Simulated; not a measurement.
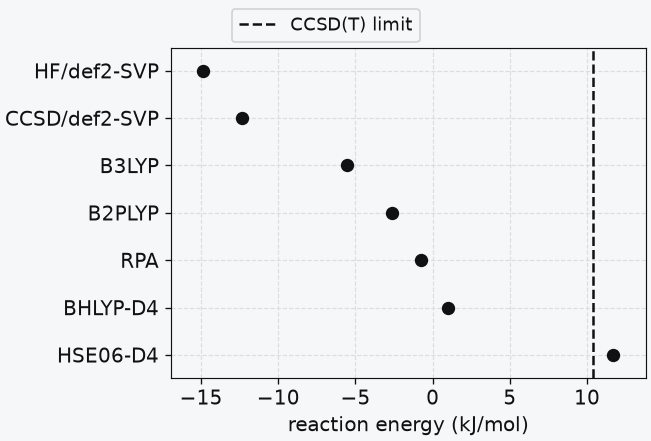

Electronic reaction energy of GaH₃S ([SH][GaH2]) + HF (F) → GaH₂F ([F][GaH2]) + H₂S (S) (SMILES in brackets) at several levels (functionals in def2-TZVPP unless a basis is named), isolated molecules at PBE0-D4 triple-zeta geometries, minima by their frequencies, no zero-point or thermal terms. The line is frozen-core CCSD(T) at the basis limit (MP2 extrapolated from triple and quadruple zeta, plus CCSD(T) less MP2 in a smaller set). B2PLYP and RPA hold a correlation term that converges slowly with the basis, so part of the distance to the limit is basis error. No dispersion term is added to B3LYP and B2PLYP. The distance of HF/def2-SVP and CCSD/def2-SVP to the limit includes basis error. The limit lies 6.3 kJ/mol from CCSD(T)/def2-TZVPP, so the line itself is uncertain by a part of that.

Which level comes closest to the line (CCSD(T) limit), and which misses most?

Answer. Closest HSE06-D4 (11.7 kJ/mol), against 10.4 kJ/mol; farthest HF/def2-SVP (−14.8 kJ/mol).

Give the values.

Answer.
```csv
level,kJ/mol,less CCSD(T) limit
HF/def2-SVP,−14.8,−25.2
CCSD/def2-SVP,−12.3,−22.7
B3LYP,−5.5,−15.9
B2PLYP,−2.6,−13.0
RPA,−0.8,−11.1
BHLYP-D4,1.0,−9.4
HSE06-D4,11.7,1.3
CCSD(T) limit,10.4,0.0
```

Caveats: no scalar relativity up to krypton; outer-core shells are correlated without core-valence functions, which makes the correlated values less sure.
